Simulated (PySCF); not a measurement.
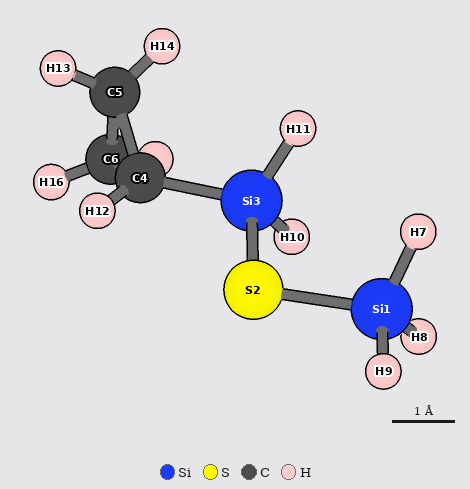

Fig. 1: The structure as given in the input (ball-and-stick view, seen at a tilt; atoms are numbered from 1 in the order of the input). Bond lengths as drawn: C–C 1.49 to 1.50 Å, C–H 1.08 Å, C–Si 1.87 Å, H–Si 1.45 to 1.46 Å and S–Si 2.14 to 2.15 Å.

**C3H10SSi2: NMR shielding calculation**

System: C3H10SSi2, SMILES [SiH3]S[SiH2]C1CC1.
Method: GIAO WP04/6-311G** NMR shielding, non-relativistic, gas phase (PySCF 2.14.0).

The geometry comes from this level: GFN2-xTB. It belongs to a series of runs on one base structure; here: WP04/6-311G**; grid level 1. Figures and captions count atoms from 1; the log counts them from 0 in places.

**The input**
```
{"job": {"kind": "nmr", "xc": "WP04", "basis": "6-311G**", "pop": false, "grid": 1}, "charge": 0, "multiplicity": 1}
Si     3.605513     0.177914    -0.354577
S      1.835786     1.086964     0.431751
Si     0.289314    -0.300902    -0.121506
C     -1.304243     0.476847     0.480682
C     -2.565131     0.292742    -0.319796
C     -2.412834    -0.406428     0.985201
H      3.472028     0.085430    -1.803394
H      3.740808    -1.151414     0.227482
H      4.658953     1.086786     0.056871
H      0.578544    -1.583624     0.521229
H      0.319982    -0.474384    -1.574331
H     -1.205342     1.432519     0.981837
H     -3.254567     1.121480    -0.384279
H     -2.513785    -0.297053    -1.222827
H     -2.256166    -1.474552     0.975773
H     -2.996456    -0.063382     1.826569
```

The first line tells a small driver script what to run in PySCF; the rest is the geometry in Å.

Launch command:
```bash
OMP_NUM_THREADS=1 python <driver script> task.json out
```

**Output**
```
final grid: 59400 points
cycle   1  E = -1111.0832545578  dE =  3.855e-01  |g| = 6.509e-01  |ddm| = 3.129e+00
cycle   2  E = -1110.9983591902  dE =  8.490e-02  |g| = 8.518e-01  |ddm| = 1.346e+00
cycle   3  E = -1111.1885503029  dE = -1.902e-01  |g| = 7.326e-02  |ddm| = 8.575e-01
cycle   4  E = -1111.1896237992  dE = -1.073e-03  |g| = 2.925e-02  |ddm| = 9.575e-02
cycle   5  E = -1111.1898003441  dE = -1.765e-04  |g| = 1.226e-02  |ddm| = 3.212e-02
cycle   6  E = -1111.1898356214  dE = -3.528e-05  |g| = 2.022e-03  |ddm| = 1.009e-02
cycle   7  E = -1111.1898367679  dE = -1.147e-06  |g| = 2.896e-04  |ddm| = 2.595e-03
cycle   8  E = -1111.1898367930  dE = -2.513e-08  |g| = 7.032e-05  |ddm| = 4.394e-04
cycle   9  E = -1111.1898367943  dE = -1.218e-09  |g| = 2.370e-05  |ddm| = 1.089e-04
cycle  10  E = -1111.1898367944  dE = -1.637e-10  |g| = 3.477e-06  |ddm| = 3.283e-05
converged SCF energy = -1111.1898367944

GIAO shielding tensors (ppm)
atom      isotropic    diamagn.    paramagn.     s11        s22        s33       span
  0 Si     393.973     883.317    -489.344    358.574    384.091    439.252     80.678
  1 S      776.622    1066.090    -289.468    716.415    770.364    843.088    126.672
  2 Si     354.024     885.043    -531.019    324.290    332.124    405.659     81.369
  3 C      182.097     253.711     -71.614    160.138    164.003    222.149     62.011
  4 C      171.587     253.931     -82.344    143.256    167.284    204.220     60.964
  5 C      171.735     254.239     -82.504    143.527    167.404    204.274     60.747
  6 H       28.336      30.675      -2.339     24.535     26.601     33.871      9.336
  7 H       28.353      30.608      -2.254     24.598     26.621     33.841      9.242
  8 H       28.325      29.555      -1.230     24.719     25.931     34.324      9.606
  9 H       28.193      33.106      -4.913     23.797     28.005     32.777      8.980
 10 H       28.225      33.319      -5.094     23.834     28.129     32.713      8.879
 11 H       32.362      32.975      -0.613     24.920     31.303     40.863     15.943
 12 H       31.589      30.344       1.245     26.337     27.670     40.759     14.422
 13 H       32.073      32.389      -0.316     26.581     29.733     39.906     13.326
 14 H       32.080      32.341      -0.261     26.576     29.741     39.922     13.346
 15 H       31.594      30.300       1.294     26.332     27.675     40.774     14.442
```

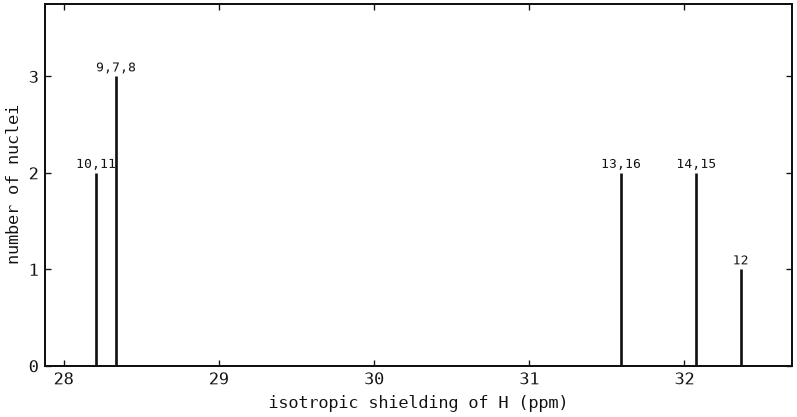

Fig. 2: Isotropic shieldings of the hydrogen nuclei in this fixed geometry, labelled by atom number; shielding grows to the right, so chemical shift grows to the left. The least shielded is H10 (28.2 ppm), the most shielded H12 (32.4 ppm).

**Key numbers**

- outcome: converged
- total energy: −1111.189837 hartree
- HOMO: −8.12 eV
- LUMO: −1.61 eV
- dipole moment: 1.41 D
- isotropic shielding, Si: 354.0 to 394.0 ppm
- isotropic shielding, S: 776.6 ppm
- isotropic shielding, C: 171.6 to 182.1 ppm
- isotropic shielding, H: 28.2 to 32.4 ppm
- hardware: 1 CPU thread, shared host
- wall time: 17 s
- peak memory: 0.87 GiB

**Notes**

Settings chosen away from the usual ones: WP04/6-311G**; grid level 1.

Hardware: one thread of Arm Neoverse V1. The machine was shared with other jobs.
